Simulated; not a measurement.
**Run report: AuC18, molecular dynamics (part 1 of 3)**

- system: AuC18 (slab, 19 atoms in the cell)
- method: DFT r2SCAN, scalar-relativistic, plane waves, PAW, spin-polarised

One setting was made poor on purpose. It belongs to a series of runs on one base structure; here: dynamics from the start. Figures and captions count atoms from 1; the log counts them from 0 in places.

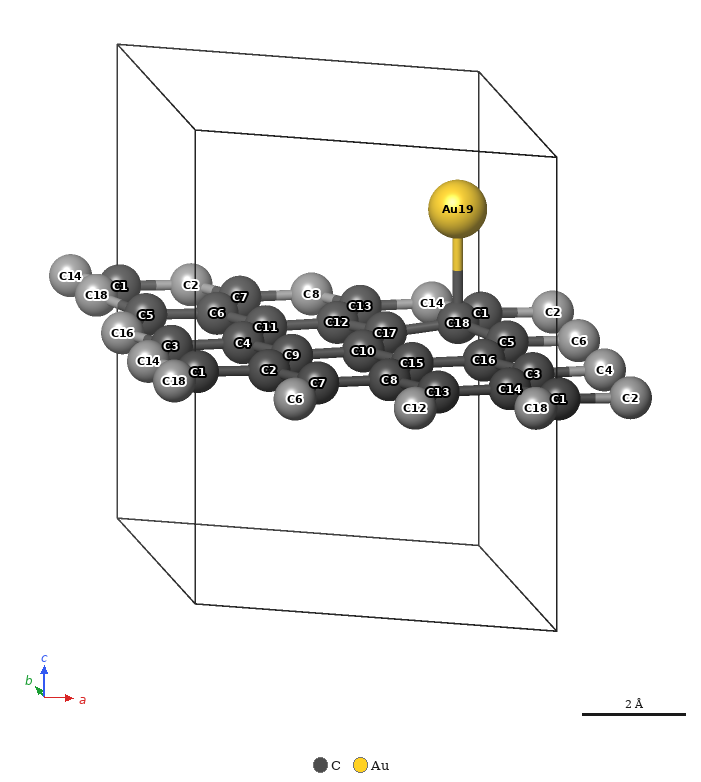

Figure 1. The input geometry (ball-and-stick view of the cell of the calculation, with the vacuum cut short, seen slightly off an axis; neighbours outside the cell are drawn fainter; atoms are numbered from 1 in the order of the input). An atom can appear more than once, as a periodic image.

The input
```yaml
accuracy: low
crystal:
  lattice:
    - [7.398, 0.0, 0.0]
    - [-3.699, 6.406856, 0.0]
    - [0.0, 0.0, 13.0]
  atoms:
    - { symbol: C, position: [0.00752369, 0.00630662, 0.07760475], spin: 0.08 }
    - { symbol: C, position: [0.22882084, 0.11544681, 0.07417336], spin: -0.06 }
    - { symbol: C, position: [0.00658646, 0.33733687, 0.07277156], spin: 0.06 }
    - { symbol: C, position: [0.22867388, 0.44837406, 0.07309339], spin: -0.05 }
    - { symbol: C, position: [0.00752562, 0.66933481, 0.07777045], spin: 0.08 }
    - { symbol: C, position: [0.22890313, 0.78150014, 0.07425129], spin: -0.06 }
    - { symbol: C, position: [0.33978119, 0.00393734, 0.07438308], spin: 0.07 }
    - { symbol: C, position: [0.56194328, 0.11500182, 0.07399201], spin: -0.05 }
    - { symbol: C, position: [0.33962753, 0.33734578, 0.07288559], spin: 0.06 }
    - { symbol: C, position: [0.56152064, 0.44810542, 0.07421896], spin: -0.06 }
    - { symbol: C, position: [0.33963934, 0.67037374, 0.07291568], spin: 0.06 }
    - { symbol: C, position: [0.56151886, 0.78149617, 0.07424104], spin: -0.06 }
    - { symbol: C, position: [0.67300725, 0.0039766, 0.0743425], spin: 0.07 }
    - { symbol: C, position: [0.89545815, 0.11548591, 0.0741149], spin: -0.06 }
    - { symbol: C, position: [0.67302124, 0.33711816, 0.07432828], spin: 0.07 }
    - { symbol: C, position: [0.89544023, 0.44801381, 0.07417088], spin: -0.06 }
    - { symbol: C, position: [0.67063878, 0.66936165, 0.07768781], spin: 0.08 }
    - { symbol: C, position: [0.89526889, 0.78171267, 0.0879909] }
    - { symbol: Au, position: [-0.1063487, 0.77748481, 0.26275627], spin: 0.12 }
magnetization:
  spin_polarized: true
basis:
  ecutwfc: 500.0
kpoints:
  mp_grid: { grid: [2, 2, 1] }
hamiltonian:
  xc: r2scan
scf:
  occupations: { method: fermi_dirac, width: 0.05 }
  lower_state_search: "off"
  convergence: { dr2_threshold: 0.01 }
  max_iter: 76
md:
  timestep: 1
  n_steps: 200
  ensemble: nve
  temperature: 1800.0
  initial_velocities: maxwell_boltzmann
  seed: 430718
```

Run as:
```bash
dft run input.yaml --threads 4 --pin off --max-ram 10240MiB --backend cpu --events-out ev --progress --plain --runs-dir out
```

The program's output
```
Warning: md: disabling space-group detection — thermal motion breaks the input geometry's symmetry, so no spatial operation reduces the k-mesh or symmetrises the density; time reversal is kept, so that k and −k are solved as one point where they differ and the mesh holds both, and exact exchange and, on two spinor components, a DFT+U term hold to it where the run has them: on two components no moment then forms, and a state that bears one, which a typed moment (crystal.atoms[].spin; refused beside efield: under a hybrid functional) reaches, can lie lower, under hf by electronvolts; crystal.symmetry.detect: false (a key that needs symmetry detection or time reversal refuses this as the deck is read) with time_reversal: false beside it drops time reversal too
Warning: scf.convergence.dr2_threshold = 1e-2 eV is looser than this run's default, which is 1e-7 eV or tighter. The error in the forces grows as the threshold's square root, so leave the key out unless less accurate forces are enough
settings of this run that can trade accuracy for cost: accuracy: low. Do not mix this run's numbers with those of runs without the same settings; the input reference describes each key
Engine: dft, x86_64-unknown-linux-gnu
Pseudopotentials: kind: paw
Pseudopotential: C, paw, valence charge 4, recommended cutoff 500 eV (meta_gga), C.paw
Pseudopotential: Au, paw, valence charge 19, recommended cutoff 500 eV (meta_gga), Au.paw
Functional definition: r2SCAN
  parameter k0 = 0.174
  parameter k1 = 0.065
  parameter a1 = 4.9479
  exchange = r2scan_x(k0 = k0, k1 = k1, a1 = a1)
  correlation = r2scan_c
Crystal: 19 atoms, lattice volume = 616.173 Å³
Basis set: ecut = 500 eV, 15665 PW (Γ), exchange–correlation on 162×162×288 points (27 copies of the dense FFT grid, shifted against one another)
Bands: 66, of which v1, the nominal top of the filled ones, is band 46 counted from 1 (45 counted from 0)
Symmetry: 1 space group operations
k-points: 4
Non-local potential: C, projectors of the file, l = 0: 2, l = 1: 2, l = 2: 1
Non-local potential: Au, projectors of the file, l = 0: 3, l = 1: 2, l = 2: 2, l = 3: 1
PAW form: soft (Blöchl's): semilocal exchange-correlation on the pseudo side does not see the compensation charge
PAW frozen core: C, regenerated for the run's functional (the file was generated under x = pbe(κ = 0.804, μ = 0.2195149727645171), c = pbe(β = 0.06672455060314922))
PAW frozen core: Au, regenerated for the run's functional (the file was generated under x = pbe(κ = 0.804, μ = 0.2195149727645171), c = pbe(β = 0.06672455060314922))
PAW one-centre angular grid: C, 302 points (default); XC on 239 of its mesh's 2573 points in the sphere
PAW one-centre angular grid: Au, 590 points (default); XC on 160 Gauss nodes
Initial density: superposition of atomic densities (neutral atoms: chi_scale 0, normalization atom)
Starting moments: Σ|m| = 1.21 μB on 18 of 19 sites
Initial wavefunctions: pseudopotential atomic-orbital guess
Functional: x = r2scan, c = r2scan; τ floored in thin density (d = 2e-4 eV/Å³)
SCF iter   1: F=-17672.620274 eV  HF=-17699.254239 eV  |F-HF|=2.66e1  |Δ(HF+E_count)|=         —  Δρ=3.32e-2 (↑3.32e-2 ↓3.32e-2)  dr2=3.78e1  dr2_τ=1.51e0  dr2_m=1.14e-2  M=0.000 μB ∫|m|=0.305 μB  β_m=0.30  ethr=3.10e-3  ⟨swp⟩=8.8  Hψ=2696  notcnv=0  defer=50
preconditioner: auto → Resta (q_TF=auto, 1.984 Å⁻¹)  ε∞=1.8  [insulator: Δε(μ)=0.873 eV  Ē_g=15.560 eV  σ=0.050 eV  W_gap=1.00  n_scr=86 (ndim 8)  ℏωp=13.6 eV  f_vac=0.628  D(μ)=0.00/eV (n_scr^D=0)  ε∞_Penn≈1.8  vacuum switching on, ρ_ref=1.8e-2 e/Å³]
spin=Collinear: Resta preconditioning applied to the charge; magnetization (m = ρ↑ − ρ↓) channel mixes plain (no charge-response kernel on spin).
SCF iter   2: F=-17685.455196 eV  HF=-17692.176988 eV  |F-HF|=6.72e0  |Δ(HF+E_count)|=    7.08e0  Δρ=2.22e-2 (↑2.16e-2 ↓2.22e-2)  dr2=1.22e1  dr2_τ=2.22e-1  dr2_m=6.34e-3  M=0.018 μB ∫|m|=0.299 μB  β_m=0.30  ethr=3.10e-3  ⟨swp⟩=6.8  Hψ=1320  notcnv=0  defer=68  κ⁻¹=1.0e0(r=1)
SCF iter   3: F=-17686.250605 eV  HF=-17690.868559 eV  |F-HF|=4.62e0  |Δ(HF+E_count)|=    1.31e0  Δρ=1.59e-2 (↑1.59e-2 ↓1.59e-2)  dr2=7.62e0  dr2_τ=8.87e-2  dr2_m=3.85e-3  M=0.012 μB ∫|m|=0.251 μB  β_m=0.30  ethr=3.10e-3  ⟨swp⟩=3.1  Hψ=814  notcnv=0  defer=112  κ⁻¹=4.6e-2(r=2)
SCF iter   4: F=-17686.381249 eV  HF=-17690.343608 eV  |F-HF|=3.96e0  |Δ(HF+E_count)|=   5.25e-1  Δρ=6.77e-3 (↑6.61e-3 ↓6.77e-3)  dr2=4.80e0  dr2_τ=6.27e-2  dr2_m=2.45e-3  M=0.000 μB ∫|m|=0.216 μB  β_m=0.30  ethr=3.10e-3  ⟨swp⟩=4.2  Hψ=1051  notcnv=0  defer=110  κ⁻¹=1.2e-2(r=3)
SCF iter   5: F=-17687.909562 eV  HF=-17689.764194 eV  |F-HF|=1.85e0  |Δ(HF+E_count)|=   5.79e-1  Δρ=4.82e-3 (↑4.79e-3 ↓4.82e-3)  dr2=2.38e0  dr2_τ=5.79e-3  dr2_m=1.37e-3  M=0.010 μB ∫|m|=0.205 μB  β_m=0.30  ethr=3.10e-3  ⟨swp⟩=2.5  Hψ=628  notcnv=0  defer=116  κ⁻¹=3.0e-4(r=4)
SCF iter   6: F=-17689.550565 eV  HF=-17689.558967 eV  |F-HF|=8.40e-3  |Δ(HF+E_count)|=   2.05e-1  Δρ=2.16e-3 (↑2.15e-3 ↓2.16e-3)  dr2=1.07e-1  dr2_τ=8.84e-3  dr2_m=1.13e-3  M=0.126 μB ∫|m|=0.393 μB  β_m=0.30  ethr=2.61e-3  ⟨swp⟩=1.8  Hψ=446  notcnv=0  defer=118  κ⁻¹=1.4e-4(r=5)
SCF iter   7: F=-17689.458745 eV  HF=-17689.595133 eV  |F-HF|=1.36e-1  |Δ(HF+E_count)|=   3.62e-2  Δρ=1.48e-3 (↑1.22e-3 ↓1.48e-3)  dr2=1.78e-1  dr2_τ=1.41e-3  dr2_m=2.56e-3  M=0.249 μB ∫|m|=0.532 μB  β_m=0.30  ethr=1.18e-4  ⟨swp⟩=3.5  Hψ=950  notcnv=0  defer=118  κ⁻¹=1.2e-4(r=6)
SCF iter   8: F=-17689.606188 eV  HF=-17689.596711 eV  |F-HF|=9.48e-3  |Δ(HF+E_count)|=   1.58e-3  Δρ=1.16e-3 (↑1.04e-3 ↓1.16e-3)  dr2=1.53e-2  dr2_τ=8.33e-4  dr2_m=5.81e-3  M=0.396 μB ∫|m|=0.734 μB  β_m=0.30  ethr=1.18e-4  ⟨swp⟩=1.6  Hψ=451  notcnv=0  defer=118  κ⁻¹=1.4e-5(r=7)
SCF iter   9: F=-17689.626505 eV  HF=-17689.611349 eV  |F-HF|=1.52e-2  |Δ(HF+E_count)|=   1.46e-2  Δρ=1.72e-3 (↑1.34e-3 ↓1.72e-3)  dr2=3.05e-2  dr2_τ=4.58e-4  dr2_m=1.23e-2  M=0.613 μB ∫|m|=1.008 μB  β_m=1.00  ethr=1.68e-5  ⟨swp⟩=2.2  Hψ=467  notcnv=0  defer=118  κ⁻¹=1.2e-6(r=8)
SCF iter  10: F=-17689.757176 eV  HF=-17689.706154 eV  |F-HF|=5.10e-2  |Δ(HF+E_count)|=   9.48e-2  Δρ=1.89e-3 (↑1.80e-3 ↓1.89e-3)  dr2=6.25e-3  dr2_τ=1.57e-3  dr2_m=1.89e-2  M=0.993 μB ∫|m|=1.683 μB  β_m=1.00  ethr=1.68e-5  ⟨swp⟩=2.9  Hψ=846  notcnv=0  defer=118  κ⁻¹=3.0e-6(r=8)
SCF iter  11: F=-17689.807708 eV  HF=-17689.790942 eV  |F-HF|=1.68e-2  |Δ(HF+E_count)|=   8.48e-2  Δρ=1.41e-3 (↑1.41e-3 ↓1.29e-3)  dr2=6.84e-3  dr2_τ=5.89e-4  dr2_m=9.85e-3  M=1.014 μB ∫|m|=2.134 μB  β_m=0.30  ethr=6.87e-6  ⟨swp⟩=5.5  Hψ=1711  notcnv=0  κ⁻¹=2.4e-6(r=8)
SCF iter  12: F=-17689.816486 eV  HF=-17689.802256 eV  |F-HF|=1.42e-2  |Δ(HF+E_count)|=   1.13e-2  Δρ=1.34e-3 (↑1.34e-3 ↓1.17e-3)  dr2=5.97e-3  dr2_τ=8.53e-5  dr2_m=8.41e-3  M=1.009 μB ∫|m|=2.230 μB  β_m=0.30  ethr=6.87e-6  ⟨swp⟩=2.0  Hψ=1578  notcnv=0  κ⁻¹=2.0e-6(r=8)
SCF iter  13: F=-17689.823887 eV  HF=-17689.812429 eV  |F-HF|=1.15e-2  |Δ(HF+E_count)|=   1.02e-2  Δρ=1.23e-3 (↑1.23e-3 ↓1.08e-3)  dr2=4.67e-3  dr2_τ=6.53e-5  dr2_m=7.19e-3  M=1.005 μB ∫|m|=2.321 μB  β_m=0.30  ethr=6.56e-6  ⟨swp⟩=2.0  Hψ=1520  notcnv=0  κ⁻¹=2.2e-6(r=8)
iter 14 did not close the SCF: its close was put off for a magnetic moment that had not settled (scf_convergence_deferred on its scf_iter line)
SCF iter  14: F=-17689.829991 eV  HF=-17689.820612 eV  |F-HF|=9.38e-3  |Δ(HF+E_count)|=   8.18e-3  Δρ=1.14e-3 (↑1.14e-3 ↓9.85e-4)  dr2=3.71e-3  dr2_τ=5.06e-5  dr2_m=6.08e-3  M=1.003 μB ∫|m|=2.402 μB  β_m=0.30  ethr=5.13e-6  ⟨swp⟩=2.0  Hψ=1472  notcnv=0  κ⁻¹=1.0e-6(r=8)
iter 15 did not close the SCF: its close was put off for a magnetic moment that had not settled (scf_convergence_deferred on its scf_iter line)
SCF iter  15: F=-17689.834746 eV  HF=-17689.827354 eV  |F-HF|=7.39e-3  |Δ(HF+E_count)|=   6.74e-3  Δρ=1.05e-3 (↑1.05e-3 ↓9.00e-4)  dr2=3.30e-3  dr2_τ=4.06e-5  dr2_m=5.11e-3  M=1.002 μB ∫|m|=2.476 μB  β_m=1.20  ethr=4.07e-6  ⟨swp⟩=2.0  Hψ=1522  notcnv=0
Mixer restart at iter 15: flushing history
spin-set hold released at iteration 15 (site moments' squared step at or under half its running peak, from the soft ceiling on): the magnetisation degrees of freedom join the quasi-Newton model from the next iteration; the mixer history was flushed
SCF iter  16: F=-17689.848908 eV  HF=-17689.844085 eV  |F-HF|=4.82e-3  |Δ(HF+E_count)|=   1.67e-2  Δρ=6.99e-4 (↑6.99e-4 ↓5.92e-4)  dr2=6.54e-4  dr2_τ=2.66e-4  dr2_m=2.22e-3  M=1.000 μB ∫|m|=2.746 μB  β_m=1.20  ethr=3.62e-6  ⟨swp⟩=1.5  Hψ=1777  notcnv=0  κ⁻¹=1.0e0(r=1)
iter 17 did not close the SCF: its close was put off for a magnetic moment that had not settled (scf_convergence_deferred on its scf_iter line)
SCF iter  17: F=-17689.855051 eV  HF=-17689.852202 eV  |F-HF|=2.85e-3  |Δ(HF+E_count)|=   8.12e-3  Δρ=3.42e-4 (↑3.42e-4 ↓3.07e-4)  dr2=2.12e-4  dr2_τ=7.44e-5  dr2_m=5.38e-4  M=1.000 μB ∫|m|=2.979 μB  β_m=1.20  ethr=7.18e-7  ⟨swp⟩=2.0  Hψ=1740  notcnv=0  κ⁻¹=1.9e-1(r=2)
SCF iter  18: F=-17689.856904 eV  HF=-17689.855515 eV  |F-HF|=1.39e-3  |Δ(HF+E_count)|=   3.31e-3  Δρ=6.08e-5 (↑6.08e-5 ↓5.79e-5)  dr2=3.68e-5  dr2_τ=1.89e-6  dr2_m=6.04e-6  M=1.000 μB ∫|m|=3.176 μB  ethr=2.33e-7  ⟨swp⟩=1.0  Hψ=1715  notcnv=0
SCF 1 converged in 18 iterations: F = -17689.856904 eV  dr2 = 3.68e-5
  greatest PAW one-centre occupation: 1.004 electrons in one spin orbital (limit 2), on the Au atom at site 18 (counted from 0), in its partial waves of l = 0
md step     0: t =     0.00 fs  T =  1800.0 K  F+E_penalty+E_count = -17689.85690407 eV  E_kin = 4.188024 eV  conserved = -17685.66888010 eV  (18 SCF iters)
Initial density: handed on by an earlier stage of this run
Starting moments: Σ|m| = 1.21 μB on 18 of 19 sites; this step starts from the density that it was given
[...]
Initial wavefunctions: those handed on with the density
preconditioner: auto → Resta (q_TF=auto, 1.984 Å⁻¹)  ε∞=1.9  [insulator: Δε(μ)=0.740 eV  Ē_g=14.190 eV  σ=0.050 eV  W_gap=1.00  n_scr=86 (ndim 8)  ℏωp=13.6 eV  f_vac=0.655  D(μ)=0.01/eV (n_scr^D=0)  ε∞_Penn≈1.9  vacuum switching on, ρ_ref=1.5e-2 e/Å³]
spin=Collinear: Resta preconditioning applied to the charge; magnetization (m = ρ↑ − ρ↓) channel mixes plain (no charge-response kernel on spin).
md step     1: t =     1.00 fs  T =  1745.2 K  F+E_penalty+E_count = -17689.72581405 eV  E_kin = 4.060562 eV  conserved = -17685.66525237 eV  (3 SCF iters)
[... from here on the SCF iterations and repeated set-up lines of each step are left out, up to the last step ...]
md step     2: t =     2.00 fs  T =  1592.0 K  F+E_penalty+E_count = -17689.36092340 eV  E_kin = 3.704011 eV  conserved = -17685.65691254 eV  (3 SCF iters)
md step     3: t =     3.00 fs  T =  1369.7 K  F+E_penalty+E_count = -17688.83383670 eV  E_kin = 3.186924 eV  conserved = -17685.64691293 eV  (3 SCF iters)
md step     4: t =     4.00 fs  T =  1121.3 K  F+E_penalty+E_count = -17688.24612622 eV  E_kin = 2.608955 eV  conserved = -17685.63717150 eV  (3 SCF iters)
md step     5: t =     5.00 fs  T =   892.0 K  F+E_penalty+E_count = -17687.70476746 eV  E_kin = 2.075330 eV  conserved = -17685.62943791 eV  (3 SCF iters)
md step     6: t =     6.00 fs  T =   718.9 K  F+E_penalty+E_count = -17687.29509208 eV  E_kin = 1.672728 eV  conserved = -17685.62236362 eV  (2 SCF iters)
md step     7: t =     7.00 fs  T =   621.8 K  F+E_penalty+E_count = -17687.06693081 eV  E_kin = 1.446724 eV  conserved = -17685.62020731 eV  (3 SCF iters)
md step     8: t =     8.00 fs  T =   602.4 K  F+E_penalty+E_count = -17687.01967351 eV  E_kin = 1.401670 eV  conserved = -17685.61800307 eV  (2 SCF iters)
md step     9: t =     9.00 fs  T =   647.1 K  F+E_penalty+E_count = -17687.12486626 eV  E_kin = 1.505622 eV  conserved = -17685.61924396 eV  (3 SCF iters)
md step    10: t =    10.00 fs  T =   732.5 K  F+E_penalty+E_count = -17687.32553224 eV  E_kin = 1.704216 eV  conserved = -17685.62131620 eV  (3 SCF iters)
md step    11: t =    11.00 fs  T =   834.4 K  F+E_penalty+E_count = -17687.56434384 eV  E_kin = 1.941479 eV  conserved = -17685.62286474 eV  (3 SCF iters)
md step    12: t =    12.00 fs  T =   931.1 K  F+E_penalty+E_count = -17687.78977673 eV  E_kin = 2.166372 eV  conserved = -17685.62340488 eV  (3 SCF iters)
md step    13: t =    13.00 fs  T =  1006.5 K  F+E_penalty+E_count = -17687.96458878 eV  E_kin = 2.341760 eV  conserved = -17685.62282926 eV  (3 SCF iters)
md step    14: t =    14.00 fs  T =  1052.5 K  F+E_penalty+E_count = -17688.06999487 eV  E_kin = 2.448912 eV  conserved = -17685.62108302 eV  (3 SCF iters)
md step    15: t =    15.00 fs  T =  1069.5 K  F+E_penalty+E_count = -17688.10664332 eV  E_kin = 2.488351 eV  conserved = -17685.61829245 eV  (3 SCF iters)
md step    16: t =    16.00 fs  T =  1064.5 K  F+E_penalty+E_count = -17688.09178393 eV  E_kin = 2.476805 eV  conserved = -17685.61497934 eV  (3 SCF iters)
md step    17: t =    17.00 fs  T =  1049.0 K  F+E_penalty+E_count = -17688.05241112 eV  E_kin = 2.440599 eV  conserved = -17685.61181229 eV  (3 SCF iters)
md step    18: t =    18.00 fs  T =  1034.0 K  F+E_penalty+E_count = -17688.01531864 eV  E_kin = 2.405901 eV  conserved = -17685.60941753 eV  (3 SCF iters)
md step    19: t =    19.00 fs  T =  1027.5 K  F+E_penalty+E_count = -17687.99568697 eV  E_kin = 2.390754 eV  conserved = -17685.60493327 eV  (2 SCF iters)
md step    20: t =    20.00 fs  T =  1028.8 K  F+E_penalty+E_count = -17687.99736984 eV  E_kin = 2.393736 eV  conserved = -17685.60363412 eV  (3 SCF iters)
md step    21: t =    21.00 fs  T =  1031.3 K  F+E_penalty+E_count = -17688.00253984 eV  E_kin = 2.399536 eV  conserved = -17685.60300405 eV  (3 SCF iters)
md step    22: t =    22.00 fs  T =  1027.9 K  F+E_penalty+E_count = -17687.99342947 eV  E_kin = 2.391705 eV  conserved = -17685.60172428 eV  (3 SCF iters)
md step    23: t =    23.00 fs  T =  1014.0 K  F+E_penalty+E_count = -17687.95844475 eV  E_kin = 2.359184 eV  conserved = -17685.59926067 eV  (3 SCF iters)
md step    24: t =    24.00 fs  T =   990.5 K  F+E_penalty+E_count = -17687.90054616 eV  E_kin = 2.304613 eV  conserved = -17685.59593285 eV  (3 SCF iters)
md step    25: t =    25.00 fs  T =   964.2 K  F+E_penalty+E_count = -17687.83583957 eV  E_kin = 2.243494 eV  conserved = -17685.59234606 eV  (3 SCF iters)
md step    26: t =    26.00 fs  T =   943.8 K  F+E_penalty+E_count = -17687.78508844 eV  E_kin = 2.195812 eV  conserved = -17685.58927675 eV  (3 SCF iters)
md step    27: t =    27.00 fs  T =   935.1 K  F+E_penalty+E_count = -17687.76301053 eV  E_kin = 2.175695 eV  conserved = -17685.58731554 eV  (3 SCF iters)
md step    28: t =    28.00 fs  T =   939.1 K  F+E_penalty+E_count = -17687.77138622 eV  E_kin = 2.184960 eV  conserved = -17685.58642598 eV  (3 SCF iters)
md step    29: t =    29.00 fs  T =   951.2 K  F+E_penalty+E_count = -17687.79918995 eV  E_kin = 2.213027 eV  conserved = -17685.58616249 eV  (3 SCF iters)
md step    30: t =    30.00 fs  T =   964.0 K  F+E_penalty+E_count = -17687.82875649 eV  E_kin = 2.242937 eV  conserved = -17685.58581920 eV  (3 SCF iters)
md step    31: t =    31.00 fs  T =   971.0 K  F+E_penalty+E_count = -17687.84407937 eV  E_kin = 2.259208 eV  conserved = -17685.58487159 eV  (3 SCF iters)
md step    32: t =    32.00 fs  T =   968.4 K  F+E_penalty+E_count = -17687.83638044 eV  E_kin = 2.253109 eV  conserved = -17685.58327099 eV  (3 SCF iters)
md step    33: t =    33.00 fs  T =   955.9 K  F+E_penalty+E_count = -17687.80523042 eV  E_kin = 2.224073 eV  conserved = -17685.58115709 eV  (3 SCF iters)
md step    34: t =    34.00 fs  T =   936.3 K  F+E_penalty+E_count = -17687.75707226 eV  E_kin = 2.178460 eV  conserved = -17685.57861183 eV  (3 SCF iters)
md step    35: t =    35.00 fs  T =   914.4 K  F+E_penalty+E_count = -17687.70330081 eV  E_kin = 2.127548 eV  conserved = -17685.57575288 eV  (3 SCF iters)
md step    36: t =    36.00 fs  T =   896.5 K  F+E_penalty+E_count = -17687.65851722 eV  E_kin = 2.085787 eV  conserved = -17685.57273071 eV  (3 SCF iters)
md step    37: t =    37.00 fs  T =   889.0 K  F+E_penalty+E_count = -17687.63823640 eV  E_kin = 2.068425 eV  conserved = -17685.56981099 eV  (3 SCF iters)
md step    38: t =    38.00 fs  T =   897.2 K  F+E_penalty+E_count = -17687.65495302 eV  E_kin = 2.087562 eV  conserved = -17685.56739062 eV  (3 SCF iters)
md step    39: t =    39.00 fs  T =   923.0 K  F+E_penalty+E_count = -17687.71328519 eV  E_kin = 2.147422 eV  conserved = -17685.56586293 eV  (3 SCF iters)
```

The r2SCAN dynamics run behind this (19 atoms in its input) took 17 min of wall time on 4 threads of AMD EPYC 9R14 (Zen 4), with a peak memory of 2 GiB. The host was shared with other jobs. The program was a development build.
